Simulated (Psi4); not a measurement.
**C2H5Mg (SMILES C[CH2][Mg]): UM06-2X/def2-SVPD**

What is the vertical doublet–quartet gap of C2H5Mg at UM06-2X/def2-SVPD? 

The results are computed with Psi4 1.11.

1 further run of the same task is left out (set aside as unsound or not needed).

## (1) The structure to begin with

C2H5Mg: 8 atoms, total charge 0, spin state doublet. SMILES: `C[CH2][Mg]`. The shape is that of a PBE0-D4/def2-TZVP optimisation.

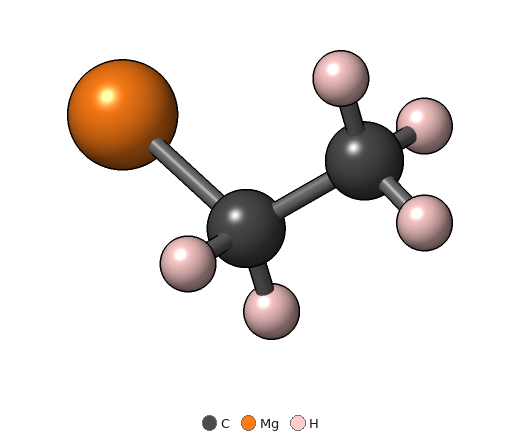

The structure, seen from a chosen angle (carbon dark grey, magnesium orange, hydrogen pink).

## (2) Energy and forces at UM06-2X/def2-SVPD

calc.inp

```
memory 1.6 GB

molecule mol {
  0 2
  C
  C 1 1.523406
  Mg 2 2.143528 1 115.21368
  H 1 1.097522 2 112.40423 3 179.99484
  H 1 1.094394 4 106.58522 2 123.14727
  H 1 1.094402 5 106.72814 4 -113.6127
  H 2 1.096509 1 111.06988 5 -60.86671
  H 2 1.0964 7 106.47098 1 121.04671
  symmetry c1
}

set basis def2-SVPD
set reference uks
set puream true
set e_convergence 1e-09
set d_convergence 1e-08
set scf_type pk
set dft_radial_points 99
set dft_spherical_points 590
set maxiter 200

gradient('m06-2x')
```

On the command line:

```
$ psi4 calc.inp calc.out -n 1
```

calc.out:

```text
Psi4 1.11 release

gradient() will perform analytic gradient computation.

   => Loading Basis Set <=

    Name: DEF2-SVPD
    Role: ORBITAL
    Keyword: BASIS

         ---------------------------------------------------------
                                   SCF
                              UKS Reference
                        1 Threads,   1525 MiB Core
         ---------------------------------------------------------

  ==> Geometry <==

    Molecular point group: c1
    Full point group: C1

    Geometry (in Angstrom), charge = 0, multiplicity = 2:

       Center              X                  Y                   Z               Mass
    ------------   -----------------  -----------------  -----------------  -----------------
         C            0.000004063106     0.857286440962    -1.496230112711    12.000000000000
         C            0.000004063106     0.857286440962     0.027175887289    12.000000000000
         MG           0.000004063106    -1.082017715876     0.940308776883    23.985041697000
         H           -0.000087317835     1.871965168908    -1.914538146564     1.007825032230
         H           -0.878129625005     0.349814596532    -1.907389181870     1.007825032230
         H            0.878255331215     0.349947585720    -1.907323452028     1.007825032230
         H           -0.878488099965     1.381870432394     0.421377792965     1.007825032230
         H            0.878256257080     1.382016313263     0.421415160947     1.007825032230

  Running in c1 symmetry.

  Rotational constants: A =      1.04649  B =      0.16379  C =      0.14943 [cm^-1]
  Rotational constants: A =  31372.84921  B =   4910.25540  C =   4479.80854 [MHz]
  Nuclear repulsion =   76.807659981228866

  Charge       = 0
  Multiplicity = 2
  Electrons    = 29
  Nalpha       = 15
  Nbeta        = 14

  ==> Algorithm <==

  SCF Algorithm Type is PK.
  DIIS enabled.
  MOM disabled.
  Fractional occupation disabled.
  Guess Type is SAD.
  Energy threshold   = 1.00e-09
  Density threshold  = 1.00e-08
  Integral threshold = 1.00e-12

  ==> Primary Basis <==

  Basis Set: DEF2-SVPD
    Blend: DEF2-SVPD
    Number of shells: 45
    Number of basis functions: 101
    Number of Cartesian functions: 106
    Spherical Harmonics?: true
    Max angular momentum: 2

  ==> DFT Potential <==

   => LibXC <=

    Version 7.1.2

   => Composite Functional: M06-2X <=

    Deriv               =              1
    GGA                 =           TRUE
    Meta                =           TRUE

    Exchange Hybrid     =           TRUE
    MP2 Hybrid          =          FALSE

   => Exchange Functionals <=

    1.0000   XC_HYB_MGGA_X_M06_2X

   => Exact (HF) Exchange <=

    0.5400               HF

   => Correlation Functionals <=

    1.0000   XC_MGGA_C_M06_2X

   => LibXC Density Thresholds  <==

    XC_MGGA_C_M06_2X:  1.00E-12
    XC_HYB_MGGA_X_M06_2X:  1.00E-15

   => Molecular Quadrature <=

    Radial Scheme          =       TREUTLER
    Pruning Scheme         =           NONE
    Nuclear Scheme         =       TREUTLER

    Blocking Scheme        =         OCTREE
    BS radius alpha        =              1
    Pruning alpha          =              1
    Radial Points          =             99
    Spherical Points       =            590
    Total Points           =         444816
    Total Blocks           =           3204
    Max Points             =            256
    Max Functions          =            100
    Weights Tolerance      =       1.00E-15

  ==> Integral Setup <==

  Using in-core PK algorithm.
   Calculation information:
      Number of atoms:                   8
      Number of AO shells:              45
      Number of primitives:             77
      Number of atomic orbitals:       106
      Number of basis functions:       101

      Integral cutoff                 1.00e-12
      Number of threads:                 1

  Performing in-core PK
  Using 26537952 doubles for integral storage.
  We computed 527756 shell quartets total.
  Whereas there are 536130 unique shell quartets.

  ==> DiskJK: Disk-Based J/K Matrices <==

    J tasked:                  Yes
    K tasked:                  Yes
    wK tasked:                  No
    Memory [MiB]:              793
    Schwarz Cutoff:          1E-12

  Cached 11.1% of DFT collocation blocks in 0.342 [GiB].

  Minimum eigenvalue in the overlap matrix is 3.7281022564E-04.
  Reciprocal condition number of the overlap matrix is 3.8115846512E-05.
    Using symmetric orthogonalization.

  ==> Pre-Iterations <==

  SCF Guess: Superposition of Atomic Densities via on-the-fly atomic UHF (no occupation information).

   -------------------------
    Irrep   Nso     Nmo
   -------------------------
     A        101     101
   -------------------------
    Total     101     101
   -------------------------

  ==> Iterations <==

                        Total Energy        Delta E     RMS |[F,P]|

   @UKS iter SAD:  -278.47465874084332   -2.78475e+02   0.00000e+00
   @UKS iter   1:  -278.73735161256718   -2.62693e-01   7.31385e-03 ADIIS/DIIS
   @UKS iter   2:  -278.46516963176003    2.72182e-01   9.23419e-03 ADIIS/DIIS
   @UKS iter   3:  -279.06274493114427   -5.97575e-01   7.03626e-04 ADIIS/DIIS
   @UKS iter   4:  -279.06550000788496   -2.75508e-03   4.28509e-04 ADIIS/DIIS
   @UKS iter   5:  -279.06714624224071   -1.64623e-03   8.11029e-05 DIIS
   @UKS iter   6:  -279.06721394501056   -6.77028e-05   3.25006e-05 DIIS
   @UKS iter   7:  -279.06722542859336   -1.14836e-05   7.89996e-06 DIIS
   @UKS iter   8:  -279.06722655792345   -1.12933e-06   2.79461e-06 DIIS
   @UKS iter   9:  -279.06722674277461   -1.84851e-07   1.11744e-06 DIIS
   @UKS iter  10:  -279.06722677468827   -3.19137e-08   2.70878e-07 DIIS
   @UKS iter  11:  -279.06722677662935   -1.94109e-09   7.69377e-08 DIIS
   @UKS iter  12:  -279.06722677678073   -1.51374e-10   2.16365e-08 DIIS
   @UKS iter  13:  -279.06722677679426   -1.35287e-11   4.72236e-09 DIIS
  Energy and wave function converged.

  ==> Post-Iterations <==

   Electrons on quadrature grid:
      Nalpha   =   14.9999992577 ; deviation = -7.423e-07
      Nbeta    =   13.9999992778 ; deviation = -7.222e-07
      Ntotal   =   28.9999985355 ; deviation = -1.464e-06

   @Spin Contamination Metric:   5.133603512E-03
   @S^2 Expected:                7.500000000E-01
   @S^2 Observed:                7.551336035E-01
   @S   Expected:                5.000000000E-01
   @S   Observed:                5.000000000E-01

    Orbital Energies [Eh]
    ---------------------

    Alpha Occupied:

       1A    -47.576263     2A    -10.531597     3A    -10.513193
       4A     -3.328279     5A     -2.018872     6A     -2.018807
       7A     -2.017322     8A     -0.814473     9A     -0.660436
      10A     -0.487151    11A     -0.464783    12A     -0.413245
      13A     -0.387090    14A     -0.299445    15A     -0.195843

    Alpha Virtual:

      16A     -0.010801    17A     -0.009364    18A      0.023374
      19A      0.052704    20A      0.053352    21A      0.064119
      22A      0.087231    23A      0.120915    24A      0.135094
      25A      0.145309    26A      0.146057    27A      0.152845
      28A      0.183799    29A      0.187760    30A      0.196514
      31A      0.204784    32A      0.217880    33A      0.228545
      34A      0.241104    35A      0.274608    36A      0.275572
      37A      0.291597    38A      0.302836    39A      0.333177
      40A      0.335916    41A      0.345232    42A      0.367069
      43A      0.378052    44A      0.394621    45A      0.402921
      46A      0.406612    47A      0.409754    48A      0.413684
      49A      0.422505    50A      0.440127    51A      0.455330
      52A      0.456153    53A      0.469974    54A      0.501678
      55A      0.510809    56A      0.517975    57A      0.525904
      58A      0.546573    59A      0.554546    60A      0.562943
      61A      0.587019    62A      0.590334    63A      0.641579
      64A      0.905582    65A      0.933957    66A      0.976212
      67A      0.982018    68A      1.014232    69A      1.053283
      70A      1.067932    71A      1.071922    72A      1.095899
      73A      1.140136    74A      1.237981    75A      1.248203
      76A      1.301207    77A      1.646417    78A      1.663856
      79A      1.679543    80A      1.736491    81A      1.748553
      82A      1.845926    83A      1.866652    84A      1.945069
      85A      1.990499    86A      2.000865    87A      2.026760
      88A      2.098126    89A      2.103442    90A      2.248783
      91A      2.328475    92A      2.415605    93A      2.522348
      94A      2.552215    95A      2.655693    96A      2.657415
      97A      2.836101    98A      2.998719    99A      3.075240
     100A      3.125481   101A      3.176446

    Beta Occupied:

       1A    -47.573775     2A    -10.531687     3A    -10.509997
       4A     -3.324783     5A     -2.018141     6A     -2.018071
       7A     -2.012409     8A     -0.810349     9A     -0.654252
      10A     -0.484716    11A     -0.459752    12A     -0.409580
      13A     -0.384935    14A     -0.269271

    Beta Virtual:

      15A     -0.079362    16A     -0.030307    17A     -0.027427
      18A      0.011767    19A      0.055592    20A      0.062872
      21A      0.064190    22A      0.070215    23A      0.100851
      24A      0.119347    25A      0.123553    26A      0.133996
      27A      0.134420    28A      0.152864    29A      0.163933
      30A      0.164765    31A      0.187283    32A      0.207550
      33A      0.216387    34A      0.216473    35A      0.229846
      36A      0.261088    37A      0.268737    38A      0.282924
      39A      0.288895    40A      0.289438    41A      0.330122
      42A      0.349670    43A      0.358216    44A      0.384825
      45A      0.399226    46A      0.401367    47A      0.402453
      48A      0.405911    49A      0.415571    50A      0.421337
      51A      0.439994    52A      0.449035    53A      0.465639
      54A      0.493516    55A      0.505274    56A      0.509155
      57A      0.514624    58A      0.537206    59A      0.546598
      60A      0.548765    61A      0.574414    62A      0.576327
      63A      0.617026    64A      0.903247    65A      0.934007
      66A      0.976942    67A      0.978106    68A      1.007849
      69A      1.052741    70A      1.069547    71A      1.072491
      72A      1.093518    73A      1.138339    74A      1.230807
      75A      1.246983    76A      1.299770    77A      1.646459
      78A      1.664185    79A      1.680732    80A      1.741006
      81A      1.747358    82A      1.849583    83A      1.867849
      84A      1.947553    85A      1.993175    86A      2.001024
      87A      2.027788    88A      2.098154    89A      2.106788
      90A      2.250290    91A      2.330067    92A      2.420414
      93A      2.530497    94A      2.555103    95A      2.659080
      96A      2.661096    97A      2.840298    98A      3.006497
      99A      3.079267   100A      3.125864   101A      3.181405

    Final Occupation by Irrep:
              A
    DOCC [    14 ]
    SOCC [     1 ]
    NA   [    15 ]
    NB   [    14 ]

  @UKS Final Energy:  -279.06722677679426

   => Energetics <=

    Nuclear Repulsion Energy =             76.8076599812288663
    One-Electron Energy =                -537.1952890888410366
    Two-Electron Energy =                 195.2372993100499627
    DFT Exchange-Correlation Energy =     -13.9168969792320372
    Empirical Dispersion Energy =           0.0000000000000000
    VV10 Nonlocal Energy =                  0.0000000000000000
    Total Energy =                       -279.0672267767942571

  UHF NO Occupations:
  HONO-2 :   13  A 1.9999469
  HONO-1 :   14  A 1.9975724
  HONO-0 :   15  A 1.0000000
  LUNO+0 :   16  A 0.0024276
  LUNO+1 :   17  A 0.0000531
  LUNO+2 :   18  A 0.0000390
  LUNO+3 :   19  A 0.0000365

Computation Completed

Properties will be evaluated at   0.000000,   0.000000,   0.000000 [a0]

Properties computed using the SCF density matrix

 Multipole Moments:

 ------------------------------------------------------------------------------------
     Multipole            Electronic (a.u.)      Nuclear  (a.u.)        Total (a.u.)
 ------------------------------------------------------------------------------------

 L = 1.  Multiply by 2.5417464519 to convert [e a0] to [Debye]
 Dipole X            :          0.0001889           -0.0001813            0.0000076
 Dipole Y            :         -5.2747158            4.9866826           -0.2880332
 Dipole Z            :          4.7685686           -4.5676152            0.2009534
 Magnitude           :                                                    0.3512056

 ------------------------------------------------------------------------------------

	total time  =         91 seconds =       1.52 minutes

         ------------------------------------------------------------
                                   SCF GRAD
         ------------------------------------------------------------

  ==> Geometry <==

    Molecular point group: c1
    Full point group: C1

    Geometry (in Angstrom), charge = 0, multiplicity = 2:

       Center              X                  Y                   Z               Mass
    ------------   -----------------  -----------------  -----------------  -----------------
         C            0.000004063106     0.857286440962    -1.496230112711    12.000000000000
         C            0.000004063106     0.857286440962     0.027175887289    12.000000000000
         MG           0.000004063106    -1.082017715876     0.940308776883    23.985041697000
         H           -0.000087317835     1.871965168908    -1.914538146564     1.007825032230
         H           -0.878129625005     0.349814596532    -1.907389181870     1.007825032230
         H            0.878255331215     0.349947585720    -1.907323452028     1.007825032230
         H           -0.878488099965     1.381870432394     0.421377792965     1.007825032230
         H            0.878256257080     1.382016313263     0.421415160947     1.007825032230

  Nuclear repulsion =   76.807659981228866

  ==> Basis Set <==

  Basis Set: DEF2-SVPD
    Blend: DEF2-SVPD
    Number of shells: 45
    Number of basis functions: 101
    Number of Cartesian functions: 106
    Spherical Harmonics?: true
    Max angular momentum: 2

  ==> DirectJKGrad: Integral-Direct SCF Gradients <==

    Gradient:                    1
    J tasked:                  Yes
    K tasked:                  Yes
    wK tasked:                  No
    Integrals threads:           1
    Schwarz Cutoff:          1E-12

  ==> DFT Potential <==

   => LibXC <=

    Version 7.1.2

   => Composite Functional: M06-2X <=

    Deriv               =              1
    GGA                 =           TRUE
    Meta                =           TRUE

    Exchange Hybrid     =           TRUE
    MP2 Hybrid          =          FALSE

   => Exchange Functionals <=

    1.0000   XC_HYB_MGGA_X_M06_2X

   => Exact (HF) Exchange <=

    0.5400               HF

   => Correlation Functionals <=

    1.0000   XC_MGGA_C_M06_2X

   => LibXC Density Thresholds  <==

    XC_MGGA_C_M06_2X:  1.00E-12
    XC_HYB_MGGA_X_M06_2X:  1.00E-15

   => Molecular Quadrature <=

    Radial Scheme          =       TREUTLER
    Pruning Scheme         =           NONE
    Nuclear Scheme         =       TREUTLER

    Blocking Scheme        =         OCTREE
    BS radius alpha        =              1
    Pruning alpha          =              1
    Radial Points          =             99
    Spherical Points       =            590
    Total Points           =         444816
    Total Blocks           =           3204
    Max Points             =            256
    Max Functions          =            100
    Weights Tolerance      =       1.00E-15

  -Total Gradient:
     Atom            X                  Y                   Z
    ------   -----------------  -----------------  -----------------
       1       -0.000008649839    -0.000032342814    -0.000258682696
       2        0.000062298494     0.002215767228    -0.001223958941
       3       -0.000000648529     0.001194661704     0.000051832169
       4       -0.000001978155    -0.003107583382     0.001026617759
       5        0.002937946080     0.001733694303     0.001047427377
       6       -0.002933442424     0.001727285069     0.001051520250
       7        0.002974480516    -0.001864345267    -0.000831007468
       8       -0.003029978728    -0.001896581354    -0.000851823580

	total time  =         11 seconds =       0.18 minutes

    Psi4 run time: 0:01:42.38
```

It took 1.7 min on 1 thread of Intel Xeon at 2.60GHz (Ice Lake), shared host; peak memory 0.78 GiB.

(Part 1 of 2 ends here.)
